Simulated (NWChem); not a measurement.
**Single-point calculation of BH2F**

BH2F, computed with HF/cc-pVDZ, RHF (NWChem 7.3.0).

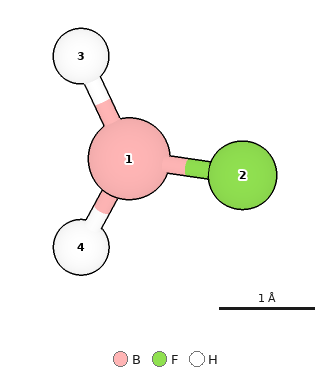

*The structure (ball-and-stick view, seen at a tilt; atoms are numbered from 1 in the order of the input).*

**The input**
```
start test
memory 2200 mb

geometry units angstrom noautosym nocenter noautoz
   B    -1.619200    1.839200    3.930400
   F    -1.982220    2.062490    2.684520
   H    -0.694310    2.464340    4.363580
   H    -2.236080    1.024420    4.554570
end

basis spherical bse
   * library cc-pVDZ
end

scf
   thresh 1e-08
   maxiter 80
   print low
end

task scf energy
```

Run on 1 thread of Intel Xeon @ 2.90GHz (Ice Lake), 16 GiB of memory available, shared host.

Launched with:
```bash
nwchem test.nw > test.out
```

**Output**
```
Northwest Computational Chemistry Package (NWChem) 7.3.0
             --------------------------------------------------------

           Job information
           ---------------

    nwchem branch   = 7.3.0
    use scalapack   = T
    input           = test.nw
    prefix          = test.
    data base       = ./test.db
    status          = startup
    nproc           =        1

           Memory information
           ------------------

    heap     =     72089594 doubles =      550.0 Mbytes
    stack    =     72089599 doubles =      550.0 Mbytes
    global   =    144179200 doubles =     1100.0 Mbytes (distinct from heap & stack)
    total    =    288358393 doubles =     2200.0 Mbytes
    verify   = yes
    hardfail = no

           Directory information
           ---------------------

  0 permanent = .
  0 scratch   = .

                                NWChem Input Module
                                -------------------

 Scaling coordinates for geometry "geometry" by  1.889725989
 (inverse scale =  0.529177249)

                             Geometry "geometry" -> ""
                             -------------------------

 Output coordinates in angstroms (scale by  1.889725989 to convert to a.u.)

  No.       Tag          Charge          X              Y              Z
 ---- ---------------- ---------- -------------- -------------- --------------
    1 B                    5.0000    -1.61920000     1.83920000     3.93040000
    2 F                    9.0000    -1.98222000     2.06249000     2.68452000
    3 H                    1.0000    -0.69431000     2.46434000     4.36358000
    4 H                    1.0000    -2.23608000     1.02442000     4.55457000

      Atomic Mass
      -----------

      B                 11.009310
      F                 18.998400
      H                  1.007825

 Effective nuclear repulsion energy (a.u.)      27.1757672226

            Nuclear Dipole moment (a.u.)
            ----------------------------
        X                 Y               Z
 ---------------- ---------------- ----------------
   -54.5495295850    59.0485892186    99.6468198504

            XYZ format geometry
            -------------------
     4
 geometry
 B                    -1.61920000     1.83920000     3.93040000
 F                    -1.98222000     2.06249000     2.68452000
 H                    -0.69431000     2.46434000     4.36358000
 H                    -2.23608000     1.02442000     4.55457000

 ==============================================================================
                                internuclear distances
 ------------------------------------------------------------------------------
       center one      |      center two      | atomic units |  angstroms
 ------------------------------------------------------------------------------
    2 F                |   1 B                |     2.48832  |     1.31676
    3 H                |   1 B                |     2.26284  |     1.19744
    4 H                |   1 B                |     2.26294  |     1.19750
 ------------------------------------------------------------------------------
                         number of included internuclear distances:          3
 ==============================================================================

 ==============================================================================
                                 internuclear angles
 ------------------------------------------------------------------------------
        center 1       |       center 2       |       center 3       |  degrees
 ------------------------------------------------------------------------------
    2 F                |   1 B                |   3 H                |   117.82
    2 F                |   1 B                |   4 H                |   117.81
    3 H                |   1 B                |   4 H                |   124.37
 ------------------------------------------------------------------------------
                            number of included internuclear angles:          3
 ==============================================================================

 Summary of "ao basis" -> "" (spherical)
 ------------------------------------------------------------------------------
       Tag                 Description            Shells   Functions and Types
 ---------------- ------------------------------  ------  ---------------------
 *                          cc-pVDZ                   on all atoms

                      Basis "ao basis" -> "ao basis" (spherical)
                      -----
  [basis functions not shown]

 Summary of "ao basis" -> "ao basis" (spherical)
 ------------------------------------------------------------------------------
       Tag                 Description            Shells   Functions and Types
 ---------------- ------------------------------  ------  ---------------------
 B                          cc-pVDZ                  6       14   3s2p1d
 F                          cc-pVDZ                  6       14   3s2p1d
 H                          cc-pVDZ                  3        5   2s1p

                                 NWChem SCF Module
                                 -----------------

  ao basis        = "ao basis"
  functions       =    38
  atoms           =     4
  closed shells   =     8
  open shells     =     0
  charge          =   0.00
  wavefunction    = RHF
  input vectors   = atomic
  output vectors  = ./test.movecs
  use symmetry    = F
  symmetry adapt  = F

 Forming initial guess at       0.0s

 Starting SCF solution at       0.2s

       Final RHF  results
       ------------------

         Total SCF energy =   -125.324997217852
      One-electron energy =   -227.219343510650
      Two-electron energy =     74.718579070174
 Nuclear repulsion energy =     27.175767222624

        Time for solution =      1.7s

 Task  times  cpu:        1.9s     wall:        1.9s
 Total times  cpu:        1.9s     wall:        1.9s
```

**Summary**

```json
{"quantity": "outcome", "value": "converged"}
{"quantity": "total energy", "value": "−125.324997 hartree"}
{"quantity": "basis functions", "value": "38"}
{"quantity": "wall time", "value": "2.4 s"}
{"quantity": "peak memory", "value": "0.099 GiB"}
```
